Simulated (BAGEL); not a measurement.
**Al2H6 ((H2Al-mu-H)2): a chain of runs**

Aim: the energy (HF/6-31G), then the energy (CASSCF(2,2)/6-31G) of Al2H6 ((H2Al-mu-H)2). 

Program for the calculation: BAGEL 1.2.2.

**1. The system as given**

Al2H6 has 8 atoms, charge 0, and is taken as a singlet. The shape comes from GFN2-xTB, which is rough for such elements, and wasn't checked as a minimum.

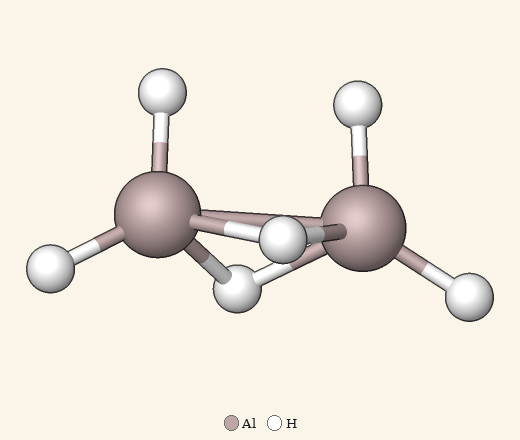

Viewed from a chosen angle; aluminium light grey, hydrogen white.

**2. A single-point energy at HF/6-31G (density fitting with svp-jkfit) (run 1)**

input.json reads:

```json
{ "bagel" : [

{
  "title" : "molecule",
  "basis" : "6-31g",
  "df_basis" : "svp-jkfit",
  "angstrom" : "false",
  "geometry" : [
    { "atom" : "Al", "xyz" : [ -0.66559934,  0.95368808, -2.15438227 ] },
    { "atom" : "H", "xyz" : [ -0.76628394,  3.13314702, -4.12423278 ] },
    { "atom" : "H", "xyz" : [ -1.97994165, -1.63499104, -2.60171824 ] },
    { "atom" : "H", "xyz" : [ -1.34939673,  1.73677169,  1.16238944 ] },
    { "atom" : "Al", "xyz" : [  0.76611387, -0.76656740,  2.19784597 ] },
    { "atom" : "H", "xyz" : [  2.18541157, -0.37065088,  4.74098270 ] },
    { "atom" : "H", "xyz" : [ -0.56381869, -3.28986200,  1.49707883 ] },
    { "atom" : "H", "xyz" : [  2.37351491,  0.23846454, -0.71798254 ] }
  ]
},
{ "title" : "hf" },
{ "title" : "print", "file" : "orbitals.molden", "orbitals" : "true" }

]}
```

The run is started by

```bash
$ BAGEL_NUM_THREADS=1 BAGEL input.json > input.out
```

Log:

```text
* using 1 threads per process

  ===============================================================
  ===============================================================

  *** Geometry ***

  { "atom" : "Al", "xyz" : [     -0.665599,      0.953688,     -2.154382 ] },
  { "atom" : "H", "xyz" : [     -0.766284,      3.133147,     -4.124233 ] },
  { "atom" : "H", "xyz" : [     -1.979942,     -1.634991,     -2.601718 ] },
  { "atom" : "H", "xyz" : [     -1.349397,      1.736772,      1.162389 ] },
  { "atom" : "Al", "xyz" : [      0.766114,     -0.766567,      2.197846 ] },
  { "atom" : "H", "xyz" : [      2.185412,     -0.370651,      4.740983 ] },
  { "atom" : "H", "xyz" : [     -0.563819,     -3.289862,      1.497079 ] },
  { "atom" : "H", "xyz" : [      2.373515,      0.238465,     -0.717983 ] },

  Number of auxiliary basis functions:      364

  Since a DF basis is specified, we compute 2- and 3-index integrals:
    o Being stored without compression. Storage requirement is 0.004 GB

  Number of basis functions:       38
  Number of electrons      :       32

    * METHOD: MOLECULE                             0.09

  *** RHF ***

  === Nuclear Repulsion ===
    78.0245751005

      * DIIS with orbital gradients will be used.

  === RHF iteration (6-31g) ===
      0       -487.15476750          0.01060781           0.01
      1       -487.18368631          0.00270478           0.01
      2       -487.18628887          0.00021674           0.01
      3       -487.18631657          0.00003157           0.01
      4       -487.18631721          0.00000482           0.01
      5       -487.18631723          0.00000068           0.01
      6       -487.18631723          0.00000009           0.01
      7       -487.18631723          0.00000002           0.01
      8       -487.18631723          0.00000000           0.01
    * SCF iteration converged.

    * Permanent dipole moment:
           (   -0.145707,    -0.270206,    -0.064796) a.u.

    * METHOD: HF                                   0.15

    * METHOD: PRINT                                0.00

  ===============================================================
```

Wall time 0.46 s (1 thread of Intel Xeon Platinum 8488C (Sapphire Rapids), shared host); peak memory 0.14 GiB.

**3. The energy at CASSCF(2,2)/6-31G (density fitting with svp-jkfit, 2 states averaged) (run 2)**

input.json reads:

```json
{ "bagel" : [

{
  "title" : "molecule",
  "basis" : "6-31g",
  "df_basis" : "svp-jkfit",
  "angstrom" : false,
  "geometry" : [
    { "atom" : "Al", "xyz" : [    -0.66559934,     0.95368808,    -2.15438227 ] },
    { "atom" : "H", "xyz" : [    -0.76628394,     3.13314702,    -4.12423278 ] },
    { "atom" : "H", "xyz" : [    -1.97994165,    -1.63499104,    -2.60171824 ] },
    { "atom" : "H", "xyz" : [    -1.34939673,     1.73677169,     1.16238944 ] },
    { "atom" : "Al", "xyz" : [     0.76611387,    -0.76656740,     2.19784597 ] },
    { "atom" : "H", "xyz" : [     2.18541157,    -0.37065088,     4.74098270 ] },
    { "atom" : "H", "xyz" : [    -0.56381869,    -3.28986200,     1.49707883 ] },
    { "atom" : "H", "xyz" : [     2.37351491,     0.23846454,    -0.71798254 ] }
  ]
},

{ "title" : "hf" },

{ "title" : "casscf", "nstate" : 2, "nact" : 2, "nclosed" : 15, "active" : [12, 22], "maxiter" : 200, "natocc" : true },

{ "title" : "print", "file" : "orbitals.molden", "orbitals" : true }

]}
```

The run is started by

```bash
$ BAGEL_NUM_THREADS=1 BAGEL input.json > input.out
```

Log:

```text
* using 1 threads per process

  ===============================================================
  ===============================================================

  *** Geometry ***

  { "atom" : "Al", "xyz" : [     -0.665599,      0.953688,     -2.154382 ] },
  { "atom" : "H", "xyz" : [     -0.766284,      3.133147,     -4.124233 ] },
  { "atom" : "H", "xyz" : [     -1.979942,     -1.634991,     -2.601718 ] },
  { "atom" : "H", "xyz" : [     -1.349397,      1.736772,      1.162389 ] },
  { "atom" : "Al", "xyz" : [      0.766114,     -0.766567,      2.197846 ] },
  { "atom" : "H", "xyz" : [      2.185412,     -0.370651,      4.740983 ] },
  { "atom" : "H", "xyz" : [     -0.563819,     -3.289862,      1.497079 ] },
  { "atom" : "H", "xyz" : [      2.373515,      0.238465,     -0.717983 ] },

  Number of auxiliary basis functions:      364

  Since a DF basis is specified, we compute 2- and 3-index integrals:
    o Being stored without compression. Storage requirement is 0.004 GB

  Number of basis functions:       38
  Number of electrons      :       32

    * METHOD: MOLECULE                             0.09

  *** RHF ***

  === Nuclear Repulsion ===
    78.0245751005

      * DIIS with orbital gradients will be used.

  === RHF iteration (6-31g) ===
      0       -487.15476750          0.01060781           0.01
      1       -487.18368631          0.00270478           0.01
      2       -487.18628887          0.00021674           0.01
      3       -487.18631657          0.00003157           0.01
      4       -487.18631721          0.00000482           0.01
      5       -487.18631723          0.00000068           0.01
      6       -487.18631723          0.00000009           0.01
      7       -487.18631723          0.00000002           0.02
      8       -487.18631723          0.00000000           0.01
    * SCF iteration converged.

    * Permanent dipole moment:
           (   -0.145707,    -0.270206,    -0.064796) a.u.

    * METHOD: HF                                   0.16

  ---------------------------
      CASSCF calculation
  ---------------------------

    ==== Active orbitals : =====
         Orbital 12
         Orbital 22
    ============================

    * nstate   :      2
    * nclosed  :     15
    * nact     :      2
    * nvirt    :     21
  === CASSCF iteration (6-31g) ===

    * Using the second-order algorithm

      0  0      -487.18647387     3.87e-03      0.01
      0  1      -486.64036733     0.00e+00      0.01

      1  0      -487.18521499     1.45e-04      0.06
      1  1      -486.64396035     0.00e+00      0.06

      2  0      -487.18525125     1.49e-06      0.06
      2  1      -486.64392765     0.00e+00      0.06

      3  0      -487.18525121     3.40e-08      0.06
      3  1      -486.64392770     0.00e+00      0.06

      4  0      -487.18525121     7.84e-10      0.05
      4  1      -486.64392770     0.00e+00      0.05

    * Second-order optimization converged. *

     guess   0:   closed 1.                   open ..
     guess   1:   closed ..                   open 11

  === FCI iteration ===

      0  0      -487.18512532     5.97e-03      0.00
      0  1      -486.64392761     1.16e-04      0.00

      1  0 *    -487.18525121     2.73e-15      0.00
      1  1 *    -486.64392770     2.52e-16      0.00

     * ci vector, state   0, <S^2> = 0.0000
       2.     0.9992532050

     * ci vector, state   1, <S^2> = 0.0000
       ba    -0.7066180836
       ab    -0.7066180836

    * METHOD: CASSCF                               0.27

    * METHOD: PRINT                                0.00

  ===============================================================
```

Run time: 0.72 s. Hardware: 1 thread of Intel Xeon Platinum 8488C (Sapphire Rapids), shared host; peak memory 0.14 GiB.

**4. Outcome**

| quantity | value |
| --- | --- |
| run 1, HF/6-31G: total energy | -487.18632 Eh |
| run 1, HF/6-31G: dipole moment | 0.80 D |
| run 1, HF/6-31G: HOMO energy | -11.22 eV |
| run 1, HF/6-31G: LUMO energy | 1.58 eV |
| run 1, HF/6-31G: HOMO–LUMO gap | 12.80 eV |
| run 2, CASSCF(2,2)/6-31G: energy of the lowest of 2 roots | -487.18525 Eh |
| run 2, CASSCF(2,2)/6-31G: lowest excitation energy within this active space | 14.73 eV |
